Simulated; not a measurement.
## Electronic structure of C₂H₁₂CuNSSi₂ (Cu(SMe2)(N(SiH3)2)) in real space

```json
{"atom": "Cu", "x (Å)": "-0.0702", "y (Å)": "-0.5857", "z (Å)": "0.0189"}
{"atom": "S", "x (Å)": "-0.0814", "y (Å)": "-0.5955", "z (Å)": "2.1717"}
{"atom": "C", "x (Å)": "-1.3443", "y (Å)": "0.6426", "z (Å)": "2.6103"}
{"atom": "C", "x (Å)": "1.4268", "y (Å)": "0.3158", "z (Å)": "2.6350"}
{"atom": "H", "x (Å)": "-1.1703", "y (Å)": "1.5832", "z (Å)": "2.0692"}
{"atom": "H", "x (Å)": "-1.3316", "y (Å)": "0.8096", "z (Å)": "3.6976"}
{"atom": "H", "x (Å)": "-2.3160", "y (Å)": "0.2242", "z (Å)": "2.3156"}
{"atom": "H", "x (Å)": "1.4834", "y (Å)": "1.2722", "z (Å)": "2.0965"}
{"atom": "H", "x (Å)": "1.4368", "y (Å)": "0.4791", "z (Å)": "3.7230"}
{"atom": "H", "x (Å)": "2.2795", "y (Å)": "-0.3159", "z (Å)": "2.3518"}
{"atom": "N", "x (Å)": "-0.0685", "y (Å)": "-0.4971", "z (Å)": "-1.8096"}
{"atom": "Si", "x (Å)": "-0.0036", "y (Å)": "1.1058", "z (Å)": "-2.4309"}
{"atom": "Si", "x (Å)": "-0.0699", "y (Å)": "-1.9754", "z (Å)": "-2.6925"}
{"atom": "H", "x (Å)": "1.2588", "y (Å)": "1.4268", "z (Å)": "-3.1844"}
{"atom": "H", "x (Å)": "-0.0746", "y (Å)": "2.0939", "z (Å)": "-1.2965"}
{"atom": "H", "x (Å)": "-1.1375", "y (Å)": "1.4431", "z (Å)": "-3.3600"}
{"atom": "H", "x (Å)": "-1.1983", "y (Å)": "-2.0763", "z (Å)": "-3.6823"}
{"atom": "H", "x (Å)": "-0.2089", "y (Å)": "-3.1378", "z (Å)": "-1.7525"}
{"atom": "H", "x (Å)": "1.1898", "y (Å)": "-2.2126", "z (Å)": "-3.4808"}
```

Geometry: r2SCAN-D4/def2-SVP.

Method: RKS PBE0-D4/def2-TZVP.

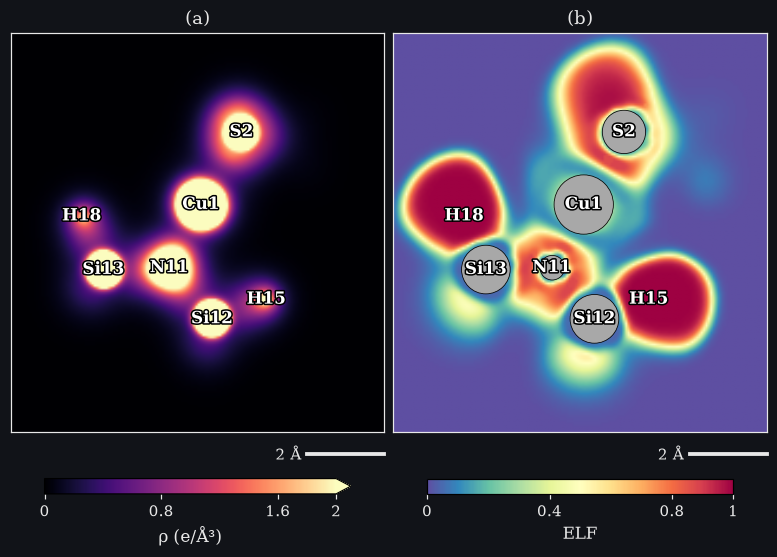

Figure 1. (a) electron density; (b) electron localisation function on the plane of atoms Cu1, N11 and Si13. Grey discs cover the atomic cores in the ELF map.

Question: Read the bonding off the picture.

Answer:
- The plane passes through Cu, S, N, Si and H nuclei.
- Si–N (1.72 Å): the density is about 1.1 e/Å³ at the midpoint; the ELF peaks at about 0.90 between the atoms (a shared but strongly polarised pair).
- Cu–N (1.83 Å): ρ is about 0.83 e/Å³ halfway; the ELF peaks at about 0.85 in the valence shell of N, 0.7 Å from its nucleus, and is about 0.25 at the midpoint.
- Cu–S (2.15 Å): ρ at the midpoint is about 0.7 e/Å³; the ELF peaks at about 0.85 between the atoms.
- Si–H (1.50 Å): ρ at the midpoint is about 0.78 e/Å³; the ELF climbs to about 1 towards the hydrogen, as it does in any bond to H.

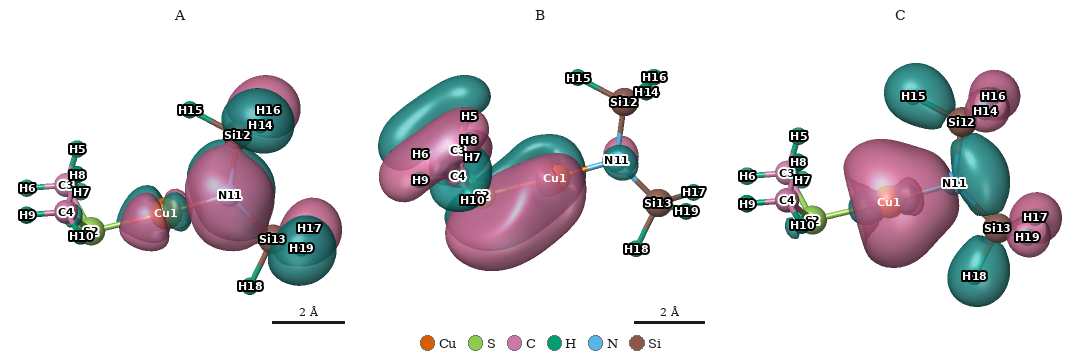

Figure 2. Three frontier orbitals at ±0.06 Å⁻³ᐟ² (teal and pink are the two phases), in no order.

Question: Order the three orbitals by energy and name them.

Answer: C is the HOMO−1 (−6.65 eV). By Hirshfeld shares it lies mainly on Cu1 (about 60 %) and N11 (about 15 %). A is the HOMO (−6.04 eV). Its weight (Hirshfeld) is mainly on N11 (about 45 %), Cu1 (about 15 %) and Si13 (about 10 %). B is the LUMO (−0.58 eV). By Hirshfeld shares it lies mainly on S2 (about 40 %), Cu1 (about 15 %), C3 (about 10 %) and C4 (about 10 %).

Question: What is the HOMO–LUMO gap?

Answer: 5.46 eV between the orbital energies.

Run time: the PBE0-D4/def2-TZVP single point behind this (19 atoms in its input) took 13 s (wall time) on 4 threads of Arm Neoverse V1. Command: `dft run in.yaml --threads 4 --pin off --events-out ev --progress --plain --max-ram 4787MiB`. The host was shared, so the time is rough. The program was a development build.
